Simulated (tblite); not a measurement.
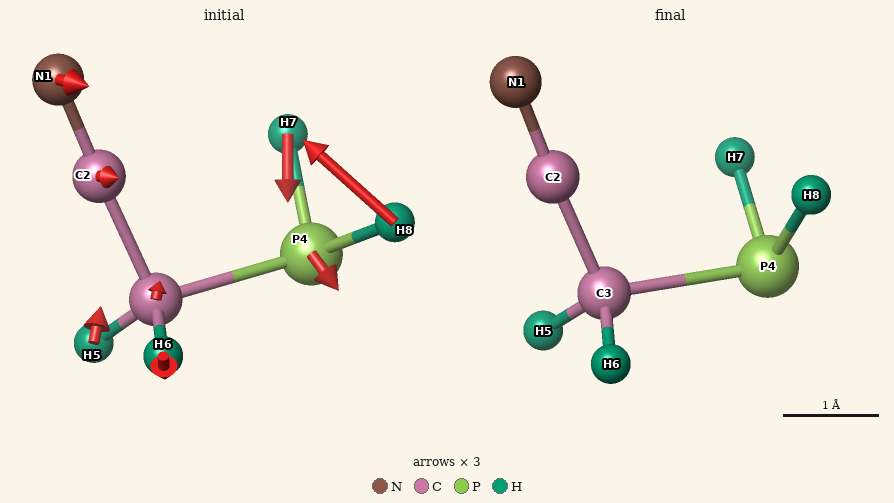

The structure of C₂H₄NP before (left) and after (right) a relaxation, at one scale. The red arrows give the displacements, magnified 3 times.

Style: ball-and-stick. Shown at a tilt.

All numbers below come from GFN2-xTB geometry optimisation, gas phase (tblite 0.8.0). 

### Summarise the run.

The energy falls by 0.602 eV in 53 geometry steps. The atom that moves furthest after the best rigid fit is H8 (0.44 Å). Largest moves by element: H 0.44 Å, P 0.17 Å, N 0.14 Å, C 0.09 Å. Near-neighbour distances that change, for instance: P4–H8 1.487 → 1.397 Å, P4–H7 1.460 → 1.396 Å, C2–C3 1.494 → 1.432 Å, N1–C2 1.168 → 1.144 Å. Among the angles between lasting bonds that change: H7–P4–H8 105.8° → 91.9°, C3–P4–H7 105.3° → 95.2°, C2–C3–P4 104.4° → 110.6°.
